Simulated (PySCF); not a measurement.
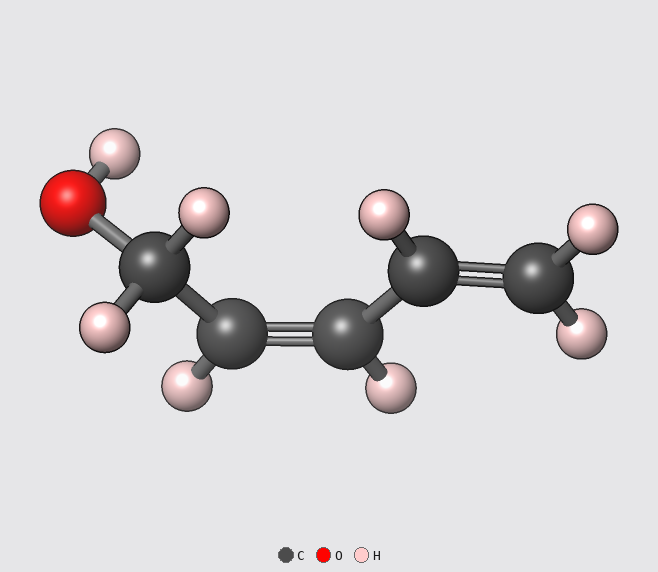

Rendered structure (ball-and-stick style). Double and triple bonds are drawn as two and three sticks.

The geometry was computed by an optimisation with PBE0-D3(BJ)/def2-SVP. No frequency run is at hand to confirm it as a minimum.

Describe the molecule.

The molecule is C₅H₈O. SMILES: `C=C/C=C\CO`. It has no ring. Among its groups: alcohol, alkene. This geometry has C1 symmetry. Coordination: 4 C trigonal planar; 1 C tetrahedral; 1 O bent.

More results for the same structure follow; atom numbers are the same in all pictures, views and colours differ.

**Shape**

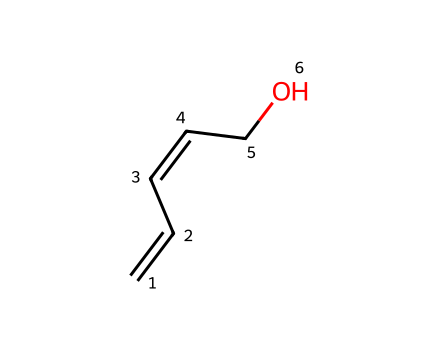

Skeletal drawing with numbered atoms; wedges and dashes mark any stereocentres. The configuration is that of a computed structure (PBE0-D3(BJ)/def2-SVP).

**What are the Cahn–Ingold–Prelog descriptors?**

C3=C4: Z.

**Dipole moment**

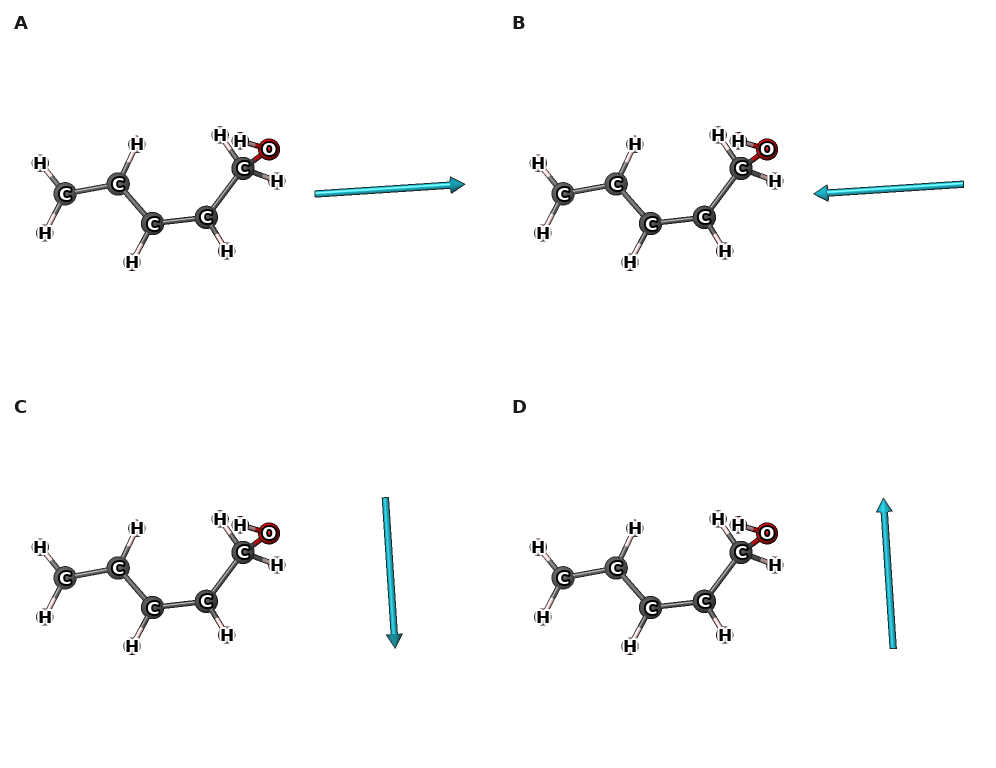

The same molecule four times, each with an arrow. No frequency run is at hand to confirm it as a minimum. Method: B3LYP/pcJ-1, gas phase (PySCF 2.14.0).

**Which arrow points along the dipole moment, from the negative to the positive end?**

B. The dipole moment is 1.58 D.

**NMR shielding**

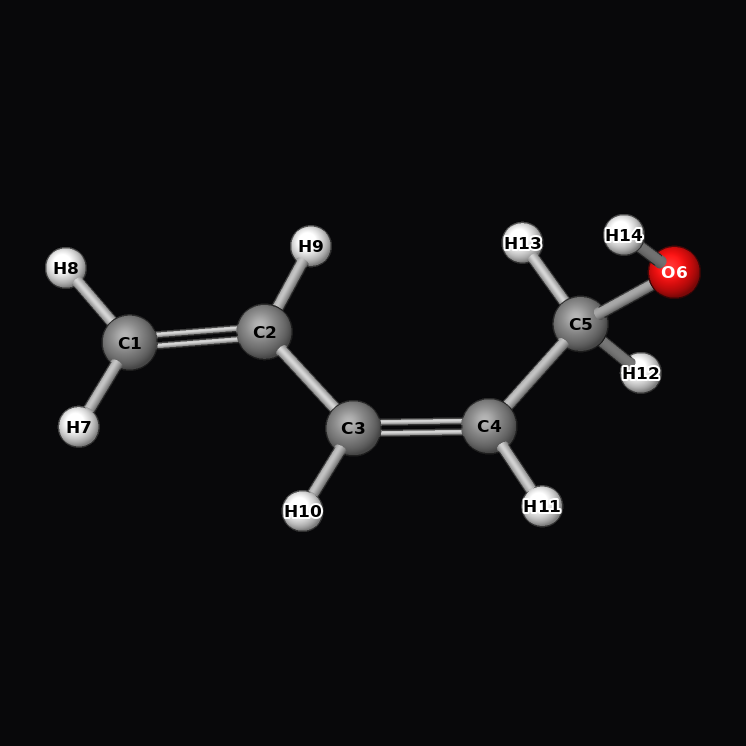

The questions are on isotropic NMR shieldings of the H atoms. No frequency run is at hand to confirm it as a minimum. Properties computed with GIAO ωB97X-D/pcSseg-2 NMR shielding, non-relativistic, gas phase (PySCF 2.14.0).

Give the isotropic NMR shieldings of the H atoms atom by atom.

```
atom  σ (ppm)
  H7    25.80
  H8    25.90
  H9    24.27
 H10    24.98
 H11    25.42
 H12    27.53
 H13    26.70
 H14    31.42
```

**Polarisability**

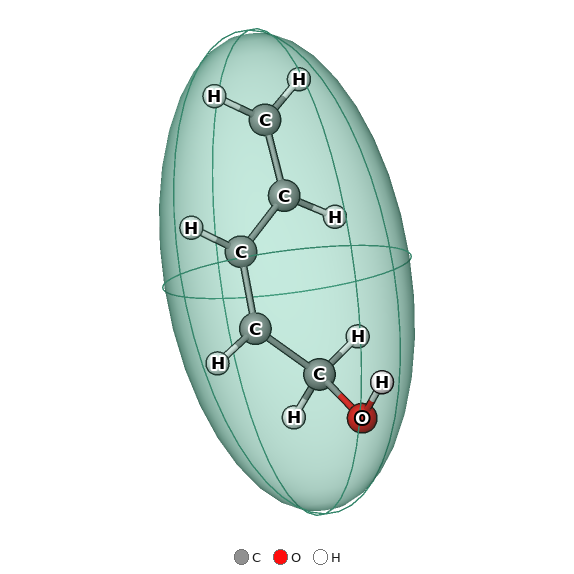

The ellipsoid shows the static dipole polarisability: its half-axes are proportional to the principal values. No frequency run is at hand to confirm it as a minimum. Method: CAM-B3LYP/def2-SVPD (PySCF 2.14.0).

**How large and how anisotropic is the polarisability?**

Principal values 50.1, 59.3, 111.5 bohr³; mean 73.6 bohr³ (10.91 Å³); anisotropy 57.4 bohr³, so the longest axis is 2.23 times the shortest.

Wall time of the runs with 14 atoms in the input: B3LYP/pcJ-1 indirect spin-spin coupling, 29 s; PBE0-D3(BJ)/def2-SVP geometry optimisation, 38 s; wB97X-D/pcSseg-2 NMR shielding, 56 s; TDDFT CAM-B3LYP/def2-SVPD, 68 s. They ran on one thread (processor not recorded). Each time covers all that its run computed.
